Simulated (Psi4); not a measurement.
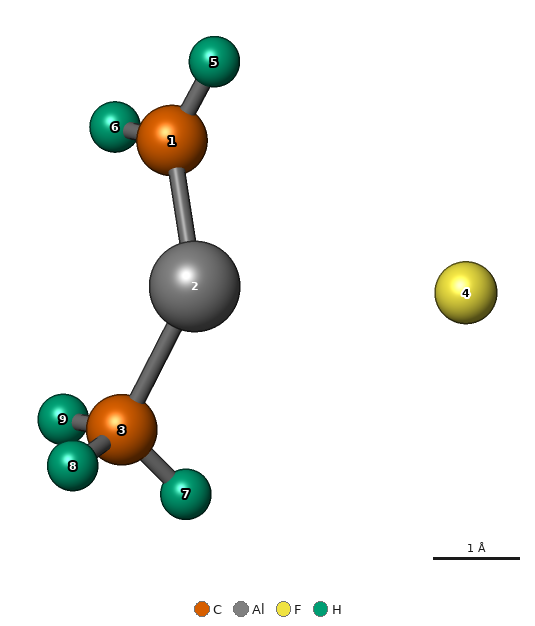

Figure 1. The structure (ball-and-stick view, seen at a tilt; atoms are numbered from 1 in the order of the input). Sticks mark near contacts. Bond lengths as drawn: Al–C 1.92 to 1.94 Å and C–H 1.09 Å.

# C2H5AlF: single-point calculation (part 1 of 2)

C2H5AlF, multiplicity 2, computed with B3LYP/def2-SVP, UKS, dispersion D3(BJ) (Psi4 1.11).

The program's output
```
Psi4 1.11 release

   => Loading Basis Set <=

    Name: DEF2-SVP
    Role: ORBITAL
    Keyword: BASIS

         ---------------------------------------------------------
                                   SCF
                              UHF Reference
                        1 Threads,   1525 MiB Core
         ---------------------------------------------------------

  ==> Geometry <==

    Molecular point group: c1
    Full point group: C1

    Geometry (in Angstrom), charge = 0, multiplicity = 2:

       Center              X                  Y                   Z               Mass
    ------------   -----------------  -----------------  -----------------  -----------------
         C           -0.505083931540     2.368316132974     0.490394879704    12.000000000000
         AL           0.068516068460     0.552116132974     0.713894879704    26.981538530000
         C            0.788416068460    -0.221483867026     2.339694879704    12.000000000000
         F           -0.352687931540    -2.390009867026    -3.270741120296    18.998403162730
         H           -0.905483931540     2.770016132974    -0.438405120296     1.007825032230
         H           -0.467683931540     3.117616132974     1.279394879704     1.007825032230
         H            0.172016068460    -1.058983867026     2.680994879704     1.007825032230
         H            1.792516068460    -0.622583867026     2.170494879704     1.007825032230
         H            0.849216068460     0.504516132974     3.154094879704     1.007825032230

  Running in c1 symmetry.

  Rotational constants: A =      0.17519  B =      0.03860  C =      0.03181 [cm^-1]
  Rotational constants: A =   5251.98609  B =   1157.12762  C =    953.76456 [MHz]
  Nuclear repulsion =  107.567049281761385

  Charge       = 0
  Multiplicity = 2
  Electrons    = 39
  Nalpha       = 20
  Nbeta        = 19

  ==> Algorithm <==

  SCF Algorithm Type is DF.
  DIIS enabled.
  MOM disabled.
  Fractional occupation disabled.
  Guess Type is SAD.
  Energy threshold   = 1.00e-06
  Density threshold  = 1.00e-06
  Integral threshold = 1.00e-12

  ==> Primary Basis <==

  Basis Set: DEF2-SVP
    Blend: DEF2-SVP
    Number of shells: 41
    Number of basis functions: 85
    Number of Cartesian functions: 89
    Spherical Harmonics?: true
    Max angular momentum: 2

   => Loading Basis Set <=

    Name: (DEF2-SVP AUX)
    Role: JKFIT
    Keyword: DF_BASIS_SCF

  ==> Integral Setup <==

  DFHelper Memory: AOs need 0.023 GiB; user supplied 1.118 GiB.
  SCF_SUBTYPE=INCORE selected. In-core MEM_DF algorithm will be used.
  Using in-core AOs.

  ==> MemDFJK: Density-Fitted J/K Matrices <==

    J tasked:                   Yes
    K tasked:                   Yes
    wK tasked:                   No
    Memory [MiB]:              1144
    Algorithm:                 Core
    Schwarz Cutoff:           1E-12
    Mask sparsity (%):      16.3322
    Fitting Condition:        1E-10

   => Auxiliary Basis Set <=

  Basis Set: (DEF2-SVP AUX)
    Blend: DEF2-UNIVERSAL-JKFIT
    Number of shells: 143
    Number of basis functions: 445
    Number of Cartesian functions: 526
    Spherical Harmonics?: true
    Max angular momentum: 4

  Minimum eigenvalue in the overlap matrix is 1.4197899392E-02.
  Reciprocal condition number of the overlap matrix is 2.6873255512E-03.
    Using symmetric orthogonalization.

  ==> Pre-Iterations <==

  SCF Guess: Superposition of Atomic Densities via on-the-fly atomic UHF (no occupation information).

   -------------------------
    Irrep   Nso     Nmo
   -------------------------
     A         85      85
   -------------------------
    Total      85      85
   -------------------------

  ==> Iterations <==

                           Total Energy        Delta E     RMS |[F,P]|

   @DF-UHF iter SAD:  -418.01587834713638   -4.18016e+02   0.00000e+00
   @DF-UHF iter   1:  -419.32577482915451   -1.30990e+00   7.54601e-03 DIIS/ADIIS
   @DF-UHF iter   2:  -416.83173629332867    2.49404e+00   1.82868e-02 DIIS/ADIIS
   @DF-UHF iter   3:  -419.46341297103726   -2.63168e+00   3.96990e-03 DIIS/ADIIS
   @DF-UHF iter   4:  -419.49174036099515   -2.83274e-02   2.58217e-03 DIIS/ADIIS
   @DF-UHF iter   5:  -419.50770530434266   -1.59649e-02   1.04284e-03 DIIS/ADIIS
   @DF-UHF iter   6:  -419.51119081738096   -3.48551e-03   4.37673e-04 DIIS/ADIIS
   @DF-UHF iter   7:  -419.51357457401809   -2.38376e-03   1.42015e-04 DIIS/ADIIS
   @DF-UHF iter   8:  -419.51478660179987   -1.21203e-03   1.24553e-04 DIIS/ADIIS
   @DF-UHF iter   9:  -419.51570554767778   -9.18946e-04   9.19673e-05 DIIS
   @DF-UHF iter  10:  -419.51599616569223   -2.90618e-04   4.49402e-05 DIIS
   @DF-UHF iter  11:  -419.51606311752437   -6.69518e-05   6.04231e-05 DIIS
   @DF-UHF iter  12:  -419.51585886809636    2.04249e-04   1.08650e-04 DIIS/ADIIS
   @DF-UHF iter  13:  -419.51598186994698   -1.23002e-04   1.06796e-05 DIIS
   @DF-UHF iter  14:  -419.51598775360776   -5.88366e-06   3.35798e-06 DIIS
   @DF-UHF iter  15:  -419.51598799899938   -2.45392e-07   1.61746e-06 DIIS
   @DF-UHF iter  16:  -419.51598805307304   -5.40737e-08   8.34091e-07 DIIS
  Energy and wave function converged.

    Negative totally symmetric eigenvalue detected: -0.124915
    Wavefunction unstable!
    Lowest UHF->UHF stability eigenvalues:
       A -0.124915

    Rotating orbitals by 0.5 * pi / 2 radians along unstable eigenvector.
    Running SCF again with the rotated orbitals.
   @DF-UHF iter  17:  -419.10758334699636   -4.19108e+02   9.04499e-03 DIIS/ADIIS
   @DF-UHF iter  18:  -419.17945534895239   -7.18720e-02   1.15504e-02 DIIS/ADIIS
   @DF-UHF iter  19:  -419.49135052047842   -3.11895e-01   3.29136e-03 DIIS/ADIIS
   @DF-UHF iter  20:  -419.55656333725358   -6.52128e-02   1.51934e-03 DIIS/ADIIS
   @DF-UHF iter  21:  -419.59336313018480   -3.67998e-02   2.22396e-03 DIIS/ADIIS
   @DF-UHF iter  22:  -419.61686373308595   -2.35006e-02   1.92989e-03 DIIS/ADIIS
   @DF-UHF iter  23:  -419.62471526998297   -7.85154e-03   2.45157e-03 DIIS/ADIIS
   @DF-UHF iter  24:  -419.64228348955731   -1.75682e-02   2.14867e-04 DIIS/ADIIS
   @DF-UHF iter  25:  -419.64227372903241    9.76052e-06   3.45796e-04 DIIS/ADIIS
   @DF-UHF iter  26:  -419.64248570452150   -2.11975e-04   1.92340e-04 DIIS/ADIIS
   @DF-UHF iter  27:  -419.64259720472046   -1.11500e-04   1.59357e-05 DIIS
   @DF-UHF iter  28:  -419.64259668863372    5.16087e-07   1.99934e-05 DIIS
   @DF-UHF iter  29:  -419.64259797826287   -1.28963e-06   6.49334e-06 DIIS
   @DF-UHF iter  30:  -419.64259809623275   -1.17970e-07   1.44241e-06 DIIS
   @DF-UHF iter  31:  -419.64259810606961   -9.83687e-09   7.56834e-07 DIIS
    Wavefunction stable under totally symmetric rotations.
    Lowest totally symmetric eigenvalue: 0.000387
    Lowest UHF->UHF stability eigenvalues:
       A 0.000387

    Stability analysis over.

  ==> Post-Iterations <==

   @Spin Contamination Metric:   1.011160619E+00
   @S^2 Expected:                7.500000000E-01
   @S^2 Observed:                1.761160619E+00
   @S   Expected:                5.000000000E-01
   @S   Observed:                5.000000000E-01

    Orbital Energies [Eh]
    ---------------------

    Alpha Occupied:

       1A    -58.433684     2A    -26.386704     3A    -11.225824
       4A    -11.194917     5A     -4.868577     6A     -3.189437
       7A     -3.185513     8A     -3.180576     9A     -1.626157
      10A     -0.910113    11A     -0.899219    12A     -0.827404
      13A     -0.717910    14A     -0.717895    15A     -0.563203
      16A     -0.538476    17A     -0.537791    18A     -0.512580
      19A     -0.414995    20A     -0.381429

    Alpha Virtual:

      21A      0.062105    22A      0.103091    23A      0.149432
      24A      0.184021    25A      0.241621    26A      0.260694
      27A      0.262730    28A      0.278170    29A      0.289098
      30A      0.312950    31A      0.495998    32A      0.522245
      33A      0.573403    34A      0.577116    35A      0.616431
      36A      0.658505    37A      0.662097    38A      0.683993
      39A      0.739722    40A      0.740631    41A      0.794070
      42A      0.807087    43A      0.856226    44A      0.892794
      45A      0.913932    46A      0.936109    47A      0.939067
      48A      0.959963    49A      1.059301    50A      1.111327
      51A      1.134967    52A      1.282496    53A      1.328565
      54A      1.391206    55A      1.391438    56A      1.457553
      57A      1.501143    58A      1.516033    59A      1.756562
      60A      1.821150    61A      1.910940    62A      1.934718
      63A      2.042397    64A      2.047008    65A      2.133308
      66A      2.204380    67A      2.260770    68A      2.286759
      69A      2.299494    70A      2.374402    71A      2.493109
      72A      2.582327    73A      2.734443    74A      2.759645
      75A      2.771006    76A      3.038887    77A      3.145803
      78A      3.270015    79A      3.294153    80A      3.300391
      81A      3.318669    82A      3.341406    83A      3.341426
      84A      3.414120    85A      3.414120

    Beta Occupied:

       1A    -58.437992     2A    -26.337187     3A    -11.208254
       4A    -11.198337     5A     -4.876284     6A     -3.195300
       7A     -3.190928     8A     -3.188880     9A     -1.434859
      10A     -0.913661    11A     -0.826380    12A     -0.667074
      13A     -0.667057    14A     -0.554648    15A     -0.541547
      16A     -0.539045    17A     -0.525719    18A     -0.424448
      19A     -0.268770

    Beta Virtual:

      20A      0.028376    21A      0.088161    22A      0.142062
      23A      0.162560    24A      0.168246    25A      0.242090
      26A      0.261264    27A      0.261693    28A      0.268760
      29A      0.281207    30A      0.286827    31A      0.492055
      32A      0.507392    33A      0.553090    34A      0.555227
      35A      0.575056    36A      0.661932    37A      0.663023
      38A      0.672903    39A      0.737420    40A      0.789801
      41A      0.819204    42A      0.849674    43A      0.865435
      44A      0.905938    45A      0.916075    46A      0.936985
      47A      0.941353    48A      0.964513    49A      1.055520
      50A      1.104705    51A      1.127772    52A      1.335082
      53A      1.415760    54A      1.415982    55A      1.491857
      56A      1.508045    57A      1.510069    58A      1.551976
      59A      1.790698    60A      1.821007    61A      1.908224
      62A      1.940270    63A      2.042127    64A      2.045988
      65A      2.130249    66A      2.257404    67A      2.257783
      68A      2.291408    69A      2.302010    70A      2.419179
      71A      2.539656    72A      2.578460    73A      2.740462
      74A      2.756418    75A      2.768583    76A      3.037018
      77A      3.155809    78A      3.274905    79A      3.292239
      80A      3.299419    81A      3.429841    82A      3.429841
      83A      3.472687    84A      3.472705    85A      3.488900

    Final Occupation by Irrep:
              A
    DOCC [    19 ]
    SOCC [     1 ]
    NA   [    20 ]
    NB   [    19 ]

  @DF-UHF Final Energy:  -419.64259810606961

   => Energetics <=

    Nuclear Repulsion Energy =            107.5670492817613848
    One-Electron Energy =                -795.1106418306019350
    Two-Electron Energy =                 267.9009944427709797
    Total Energy =                       -419.6425981060696131

  UHF NO Occupations:
  HONO-2 :   18  A 1.9973493
  HONO-1 :   19  A 1.0312131
  HONO-0 :   20  A 1.0000000
  LUNO+0 :   21  A 0.9687869
  LUNO+1 :   22  A 0.0026507
  LUNO+2 :   23  A 0.0011264
  LUNO+3 :   24  A 0.0009544

Computation Completed

Properties will be evaluated at   0.000000,   0.000000,   0.000000 [a0]

Properties computed using the SCF density matrix

 Multipole Moments:

 ------------------------------------------------------------------------------------
     Multipole            Electronic (a.u.)      Nuclear  (a.u.)        Total (a.u.)
 ------------------------------------------------------------------------------------

 L = 1.  Multiply by 2.5417464519 to convert [e a0] to [Debye]
 Dipole X            :         -1.6213429            1.6196666           -0.0016762
 Dipole Y            :         -5.9782883            6.1586083            0.1803201
 Dipole Z            :        -10.5614613           10.7167811            0.1553197
 Magnitude           :                                                    0.2379965

 ------------------------------------------------------------------------------------

	total time  =          8 seconds =       0.13 minutes

   => Loading Basis Set <=

    Name: DEF2-SVP
    Role: ORBITAL
    Keyword: BASIS

   => B3LYP-D3(BJ): Empirical Dispersion <=

        s6 =       1.000000
        s8 =       1.988900
        a1 =       0.398100
        a2 =       4.421100

         ---------------------------------------------------------
                                   SCF
                              UKS Reference
                        1 Threads,   1525 MiB Core
         ---------------------------------------------------------

  ==> Geometry <==

    Molecular point group: c1
    Full point group: C1

    Geometry (in Angstrom), charge = 0, multiplicity = 2:
```

Timing: the Psi4 run behind this (9 atoms in its input) took 1.8 min on one thread of AMD EPYC 7R43 (Zen 3). Command: `psi4 -n 1 input.inp input.out`. The host was shared, so the time is rough.
